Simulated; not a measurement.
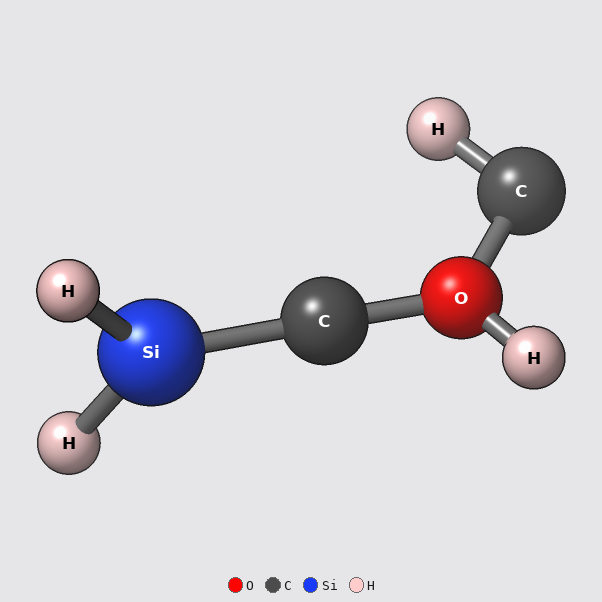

Starting geometry of the run.

The calculation was set up as follows.

```yaml
crystal:
  periodic: [false, false, false]
  atoms:
    - {symbol: O, position_ang: [0.383976, 1.188999, 0.362558]}
    - {symbol: C, position_ang: [-0.296571, 2.214441, -0.191015]}
    - {symbol: C, position_ang: [0.176361, -0.090719, 0.148703]}
    - {symbol: Si, position_ang: [-0.069781, -1.720009, -0.108584]}
    - {symbol: H, position_ang: [-1.032679, 1.802377, -0.832846]}
    - {symbol: H, position_ang: [1.071792, 1.520785, 0.960661]}
    - {symbol: H, position_ang: [-1.000519, -2.523513, 0.710580]}
    - {symbol: H, position_ang: [0.618093, -2.469479, -1.180054]}
basis:
  gaussian: {orbitals: def2-SVP}
hamiltonian: {xc: pbe, dispersion: d4}
relax: {f_tol: 0.03, max_steps: 250}
```

It was started with:

```sh
dft run in.yaml --threads 2 --pin off --events-out ev --progress --plain --max-ram 4352MiB
```

Output (its end):

```
887 factors; their error is unknown
mean field -12040.14678557 eV, -442.4672332653 hartree, gradient 1.2e-5 eV, S^2 0.000000; 1 other end points of the search recorded, 0 dependent functions left out
the calculation of the forces begins
reference -12040.14681507 eV, -442.4672343492 hartree; 19, 19 occupied and 61, 61 virtual orbitals, 887 factors
Total energy: -12040.30307331 eV, -442.4729767336 hartree
Atom 0 at     0.379644     1.118940     0.352490 Å, force     0.017245    -0.010629     0.003390 eV/Å
Atom 1 at    -0.688662     1.932266     0.122702 Å, force    -0.001789    -0.010159    -0.015356 eV/Å
Atom 2 at     1.083452    -0.097630    -0.292045 Å, force     0.003188     0.006826    -0.000086 eV/Å
Atom 3 at     0.031566    -1.502940    -0.235257 Å, force    -0.016897    -0.017328    -0.002428 eV/Å
Atom 4 at    -1.228694     1.341486    -0.674024 Å, force     0.000988     0.013179     0.016171 eV/Å
Atom 5 at     1.021108     1.512014     0.990370 Å, force    -0.017111     0.003921    -0.002441 eV/Å
Atom 6 at    -1.307295    -1.624602     0.456890 Å, force     0.014605     0.006577    -0.004504 eV/Å
Atom 7 at     0.559554    -2.756652    -0.851124 Å, force    -0.000230     0.007614     0.005254 eV/Å
Dipole moment:    -0.092789    -0.084019     0.261952 e Å
```

Timing: the run behind this (8 atoms in its input) took 22 s of wall time on 2 threads of Arm Neoverse V2. The host was shared, so the time is rough. The program was a development build.
